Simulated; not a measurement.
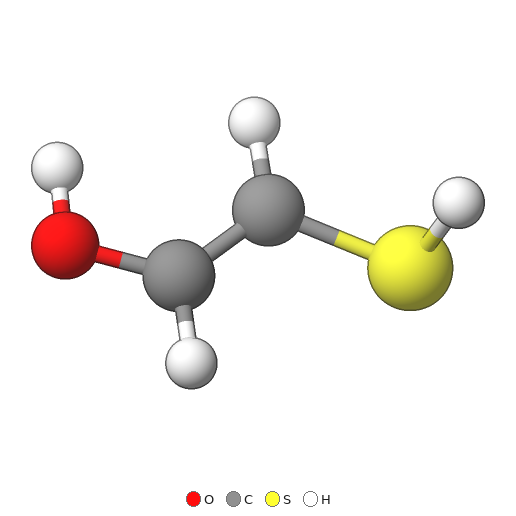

The picture comes from a calculation with the program.

Ball-and-stick drawing of a structure.

What does the picture show?

The molecule is C2H4OS. SMILES: `O/C=C/S`. It has no ring. Among its groups: alkene, thiol. The point group is C1. Coordination: 1 O bent; 2 C trigonal planar; 1 S bent.

The PBE0-D4/def2-TZVP relaxation behind this (8 atoms in its input) took 36 s (wall time) on 2 threads of Arm Neoverse V2. The host was shared with other jobs. The program was a development build.
